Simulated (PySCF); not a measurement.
**Frequency calculation, with input and output: C2H6Si**

The run: frequency calculation of C2H6Si. Method and program: RKS PBE0-D4/def2-TZVP, density fitting (PySCF 2.14.0).

The geometry comes from this level: PBE0-D4/def2-TZVP.

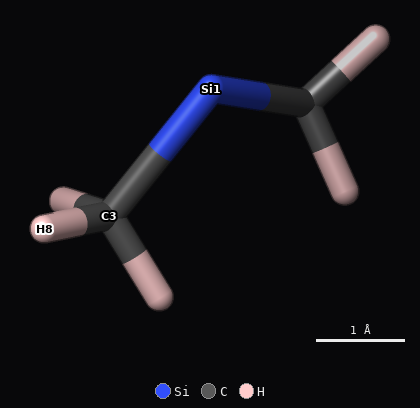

**Figure 1.** The structure as given in the input (stick view, seen at a tilt; atoms are numbered from 1 in the order of the input). Bond lengths as drawn: C–H 1.09 to 1.10 Å and C–Si 1.90 Å.

### The input
```python
import json, numpy as np
from pyscf import gto, scf, dft, mp, cc
EV, BOHR = 27.211386245988, 0.529177210903
mol = gto.M(atom="""
Si 0.160023 -0.853425 -0.417713
C -0.677246 -0.734327 1.281704
C -0.888494 0.456086 -1.306223
H -0.623597 0.293889 1.661338
H -1.745247 -0.969639 1.186152
H -0.242105 -1.403138 2.025572
H -0.834713 1.415029 -0.775585
H -0.593188 0.614791 -2.344465
H -1.944544 0.155634 -1.288836
""", basis="def2-tzvp", charge=0, spin=0, max_memory=8670, verbose=0)
def mean_field(mol, dm=None):
    mf = dft.RKS(mol, xc="pbe0").density_fit()
    mf.conv_tol = 1e-9; mf.grids.level = 4
    mf.kernel(dm0=dm)
    if not mf.converged: mf = mf.newton().run(mf.mo_coeff, mf.mo_occ)
    assert mf.converged
    return mf
def d4(mol):
    from pyscf.dispersion.dftd4 import DFTD4Dispersion
    real = gto.M(atom=[(mol.atom_pure_symbol(i), mol.atom_coord(i)) for i in range(9)], unit='B', charge=mol.charge, spin=None, basis='def2-svp', verbose=0)
    r = DFTD4Dispersion(real, xc="pbe0", atm=True).get_dispersion(grad=True); return r["energy"], r["gradient"]
def energy_and_gradient(mol, dm=None):
    mf = mean_field(mol, dm); e, g = d4(mol)
    return mf, (mf.e_tot + e) * EV, (mf.nuc_grad_method().kernel()[:9] + g) * EV / BOHR
out = {}
from pyscf.hessian import thermo
mf = mean_field(mol); n = mol.natm; h = mf.Hessian().kernel(); x0 = mol.atom_coords()
for i in range(n):
    for a in range(3):
        g = []
        for s in (1, -1):
            x = x0.copy(); x[i, a] += s * 0.005; g.append(d4(mol.set_geom_(x, unit='B', inplace=False))[1])
        h[i, :, a, :] += (g[0] - g[1]) / 0.01
for i in range(n): h[i, i] -= h[i].sum(0)  # translational sum rule: the analytic Hessian lacks the grid's response
w = thermo.harmonic_analysis(mol, h, imaginary_freq=False)['freq_wavenumber']; r = w[w > 0] * 1.239842e-4; T = [298.15, 498.15, 698.15, 898.15]
print("Vibrations: " + " ".join(f"{a:.2f}" for a in w) + f" cm⁻¹, zero-point energy {r.sum() / 2:.6f} eV")
A = [r.sum() / 2 + 8.617333e-5 * t * np.log(1 - np.exp(-r / 8.617333e-5 / t)).sum() for t in T]
out.update(energy=(mf.e_tot + d4(mol)[0]) * EV, converged=True, hessian=(h.transpose(0, 2, 1, 3).reshape(3 * n, -1) * EV / BOHR**2).round(5).tolist(), temperatures=T, free_energy=A)
out['s2'] = mf.spin_square()[0]; out['nelec'] = mol.nelec
print(f"Total energy {out['energy']:.6f} eV, <S^2> {out['s2']:.4f}")
json.dump(out, open("out.json", "w"), default=float)
```

Machine: 4 threads of Arm Neoverse V2, 23 GiB of memory available, shared host.

Launch command:
```bash
OMP_NUM_THREADS=4 python run.py
```

### Log
```
Vibrations: -94.55 51.05 257.83 506.44 592.68 636.07 651.66 729.38 861.80 1233.48 1245.61 1410.69 1431.01 1432.15 1454.19 3010.88 3014.69 3078.50 3087.15 3135.71 3137.03 cm⁻¹, zero-point energy 1.919150 eV
Total energy -10043.233393 eV, <S^2> 0.0000
```

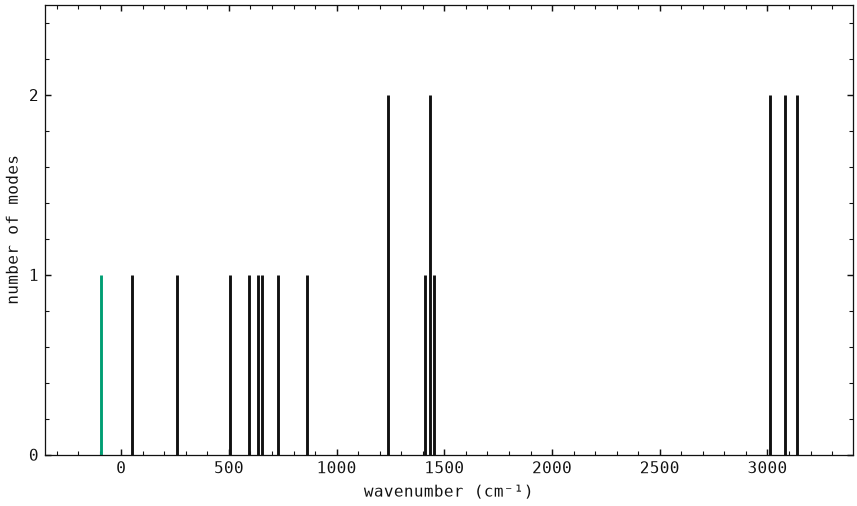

**Figure 2.** Harmonic vibrational wavenumbers from the force constants; neighbouring modes closer than 15 cm⁻¹ are counted in one stick, and imaginary ones are drawn at negative wavenumbers. 21 modes from 94i to 3137 cm⁻¹, 1 imaginary beyond 8i (94i cm⁻¹): not a clean minimum; so soft a mode can be a shallow saddle, an incomplete relaxation or noise of the force constants.

### Key numbers

| quantity | value |
| --- | --- |
| outcome | converged |
| total energy | −10043.2334 eV |
| wall time | 2.3 min (CPU time 8.7 min) |
| peak memory | 1.8 GiB |
